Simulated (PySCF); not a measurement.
**doublet CH5Al+ at 6 levels**

Wanted: a comparison of 6 runs (U-wB97X-V/STO-6G, UB3LYP/STO-6G, UM06-2X/STO-6G, UCCSDT/STO-6G, UCISD/STO-6G, FCI/STO-6G) of doublet CH5Al+. The job is set up through a Python script.

Program for the calculation: PySCF 2.14.0.

3 further runs of the same task are left out: 3 set aside as unsound or not needed.

## Step 1: The system as given

The species is CH5Al+ (7 atoms), meant as a doublet with charge +1. SMILES of the parent species: `[CH3][AlH2]`. The shape is that of a PBE0-D4/def2-TZVP optimisation. That shape belongs to the parent species and isn't relaxed for this state.

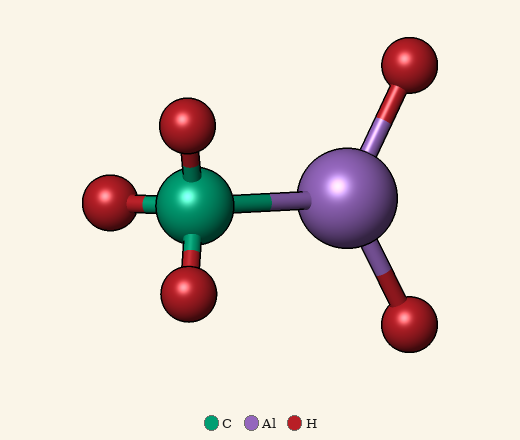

The structure, seen from a chosen angle (carbon teal, aluminium purple, hydrogen red).

## Step 2: The energy at U-wB97X-V/STO-6G (run 1)

job.py reads:

```python
from pyscf import gto, dft

mol = gto.Mole()
mol.atom = '''
C       -0.448500      -0.695600      -0.355500
Al       0.562900       0.778300       0.424700
H       -1.063100      -1.219600       0.380800
H       -1.134400      -0.306400      -1.118200
H        0.193400      -1.425500      -0.855600
H        0.016000       1.549300       1.703400
H        1.934800       1.251600      -0.225400
'''
mol.max_memory = 1860
mol.spin = 1
mol.charge = 1
mol.basis = 'sto-6g'
mol.verbose = 3
mol.build()

mf = dft.UKS(mol)
mf.xc = 'wb97x-v'
mf.conv_tol = 1e-10
mf.grids.level = 5
mf.nlcgrids.level = 1
mf.kernel()
if not mf.converged:
    mf = mf.newton().run(mf.mo_coeff, mf.mo_occ)

energy = mf.e_tot
print('E = %.10f Eh' % energy)
```

Command:

```console
$ OMP_NUM_THREADS=1 python job.py
```

What it wrote:

```text
converged SCF energy = -282.126902555228  <S^2> = 0.75696055  2S+1 = 2.0069485
E = -282.1269025552 Eh
```

Run time: 52 s. Hardware: 1 thread of Intel Xeon Platinum 8375C at 2.90GHz (Ice Lake), shared host; peak memory 0.21 GiB.

## Step 3: The energy at UB3LYP/STO-6G (run 2)

calc.py reads:

```python
from pyscf import gto, dft

system = gto.M(
    atom='''
C     -0.847542    -1.314493    -0.671798
Al     1.063727     1.470774     0.802567
H     -2.008968    -2.304710     0.719608
H     -2.143705    -0.579012    -2.113092
H      0.365473    -2.693805    -1.616850
H      0.030236     2.927753     3.218959
H      3.656242     2.365181    -0.425944
''',
    unit='bohr',
    max_memory=1860,
    spin=1,
    verbose=3,
    charge=1,
    basis='sto-6g',
)

myscf = dft.UKS(system, xc='b3lyp')
myscf.conv_tol = 1e-10
myscf.grids.level = 5
myscf.kernel()
if not myscf.converged:
    myscf = myscf.newton().run(myscf.mo_coeff, myscf.mo_occ)

energy = myscf.e_tot
print(f'total energy: {energy:.8f} hartree')
```

Command:

```console
$ OMP_NUM_THREADS=1 python calc.py
```

What it wrote:

```text
converged SCF energy = -282.196563842077  <S^2> = 0.75495738  2S+1 = 2.0049513
total energy: -282.19656384 hartree
```

It took 11 s on 1 thread of Intel Xeon Platinum 8375C at 2.90GHz (Ice Lake), shared host; peak memory 0.21 GiB.

Runs 3 to 5 aren't shown in full; the table further down has their settings and results.

## Step 4: A single-point energy at FCI/STO-6G (run 6)

input.py reads:

```python
from pyscf import gto, mcscf

molecule = gto.M(
    atom='''
C   -0.448500  -0.695600  -0.355500
Al   0.562900   0.778300   0.424700
H   -1.063100  -1.219600   0.380800
H   -1.134400  -0.306400  -1.118200
H    0.193400  -1.425500  -0.855600
H    0.016000   1.549300   1.703400
H    1.934800   1.251600  -0.225400
''',
    max_memory=1860,
    spin=1,
    verbose=3,
    basis='sto-6g',
    charge=1,
)

myscf = molecule.ROHF()
myscf.conv_tol = 1e-10
myscf.kernel()
if not myscf.converged:
    myscf = myscf.newton().run(myscf.mo_coeff, myscf.mo_occ)

cas = mcscf.CASCI(myscf, myscf.mo_coeff.shape[-1] - 6, (molecule.nelec[0] - 6, molecule.nelec[1] - 6))  # full CI above the frozen core
cas.fix_spin_(ss=0.75)
cas.kernel()
etot = cas.e_tot
print('E(%s) = %.9f' % ('FCI', etot))
```

Command:

```console
$ OMP_NUM_THREADS=1 python input.py
```

What it wrote:

```text
converged SCF energy = -281.37707471591
CASCI E = -281.498595615526  E(CI) = -26.2156965939649  S^2 = 0.7500000
E(FCI) = -281.498595616
```

Wall time 35 s (1 thread of Intel Xeon Platinum 8375C at 2.90GHz (Ice Lake), shared host); peak memory 0.6 GiB.

## Step 5: All runs side by side

| run | level | nlc grid | integration grid | energy (Eh) | HOMO energy (eV) | LUMO energy (eV) | ⟨S²⟩ | wall time |
| --- | --- | --- | --- | --- | --- | --- | --- | --- |
| 1 | U-wB97X-V/STO-6G | 1 | 5 | -282.126903 | -15.23 | -9.47 | 0.757 | 52 s |
| 2 | UB3LYP/STO-6G | – | 5 | -282.196564 | -12.84 | -11.79 | 0.755 | 11 s |
| 3 | UM06-2X/STO-6G | – | 5 | -282.113070 | -13.97 | -10.76 | 0.758 | 14 s |
| 4 | UCCSDT/STO-6G | – | – | -281.498521 | -15.35 | -6.85 | 0.766 | 2.9 s |
| 5 | UCISD/STO-6G | – | – | -281.489560 | -15.35 | -6.85 | 0.766 | 1 s |
| 6 | FCI/STO-6G | – | – | -281.498596 | – | – | – | 35 s |

## Step 6: Results

| quantity | value |
| --- | --- |
| run 6: total energy | -281.49860 Eh |
| run 6: correlation energy (6 core orbitals frozen) | -121.5 mEh |

In words: Against full CI in this basis: UCCSDT +0.1 mEh; UCISD +9.0 mEh. Totals of different functionals can't be ranked against each other. In runs 1, 2, 3, 4, 5, 6 the basis is minimal, so the values are rough. All runs together took 1.9 min, the longest 52 s.
